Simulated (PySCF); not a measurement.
**C6H7O2PS: density, localisation and related maps**

Input

```
{"job": {"kind": "nmr", "xc": "PBE0", "basis": "pcSseg-1"}, "charge": 0, "multiplicity": 1}
C      3.680888    -0.182843    -0.475807
O      2.272491    -0.200140    -0.322121
C      1.777014     0.524385     0.702914
O      2.455238     1.163625     1.468902
C      0.330904     0.401292     0.718546
P     -0.508189    -0.549834    -0.445293
C     -2.092991    -0.163109     0.268413
C     -3.361914    -0.713426    -0.305707
C     -2.081043     0.652754     1.354250
S     -0.574863     1.227718     1.932964
H      4.032077     0.837123    -0.646692
H      3.898906    -0.811357    -1.335099
H      4.165946    -0.575387     0.420554
H     -3.341229    -1.802009    -0.295507
H     -3.478801    -0.395013    -1.340390
H     -4.223127    -0.373977     0.264799
H     -2.958304     0.972230     1.889963
```

Command:

```sh
OMP_NUM_THREADS=1 python probes_run.py task.json out
```

Geometry: GFN2-xTB.

These are results of PBE0/pcSseg-1, SCF density, gas phase, non-relativistic (PySCF 2.14.0), not measurements.

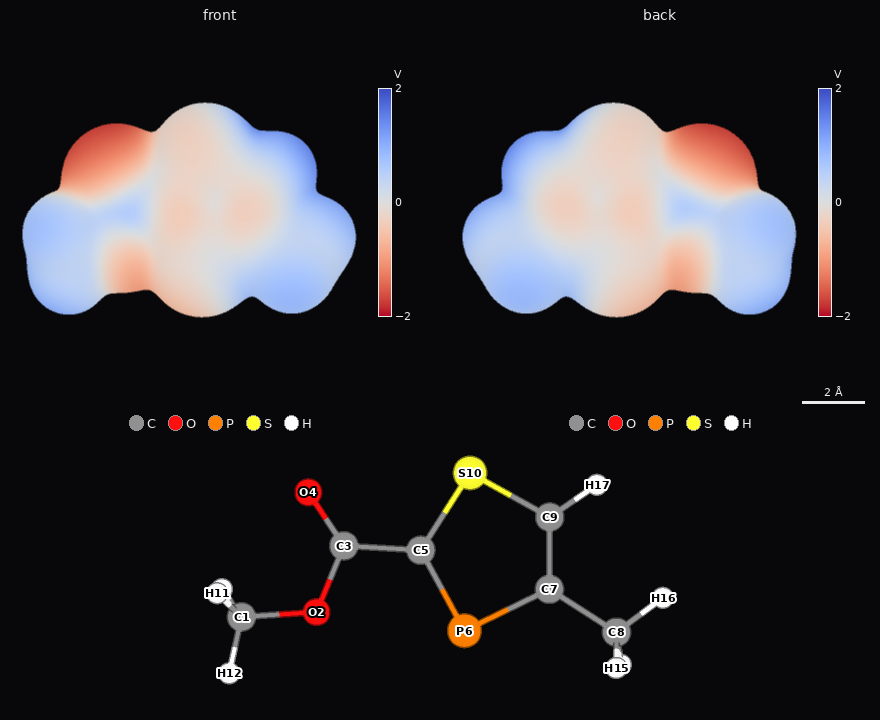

Figure 1. The electrostatic potential painted on the density surface at 0.002 e/bohr³, seen from the front and from behind; red is negative and blue positive. The bare structure is drawn below in the same view.

**Where is the surface potential most negative and most positive?**

The most negative region (about −1.7 V) lies over O4, the most positive (about +1.4 V) over S10 and H17. O4 is a likely acceptor of a hydrogen bond.

**How polar is the molecule by this calculation?**

Its dipole moment is 2.33 D.

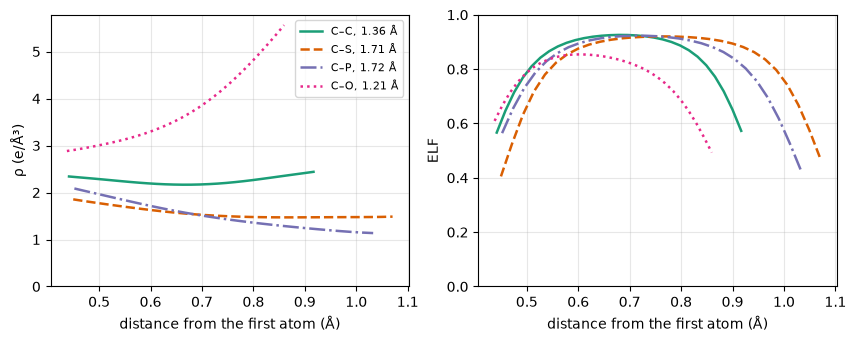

Figure 2. Electron density and electron localisation function along straight lines between neighbouring atoms. The curves leave out the atomic cores.

**What can be read from the curves?**

C–C (1.36 Å): ρ is about 2.2 e/Å³ halfway; the ELF peaks at about 0.95 between the atoms, as expected for a covalent bond.
C–S (1.71 Å): ρ is about 1.5 e/Å³ halfway; the ELF peaks at about 0.90 between the atoms: a covalent bond.
C–P (1.72 Å): ρ is about 1.3 e/Å³ halfway; the ELF peaks at about 0.90 between the atoms, as expected for localised, covalent bonding.
C–O (1.21 Å): ρ is about 3.3 e/Å³ halfway; the ELF peaks at about 0.85 between the atoms; a short, multiple covalent bond.

Timing: the PBE0/pcSseg-1 NMR shielding run behind this (17 atoms in its input) took 56 s on one thread of Arm Neoverse V1, with a peak memory of 0.97 GiB. The host was shared, so the time is rough.
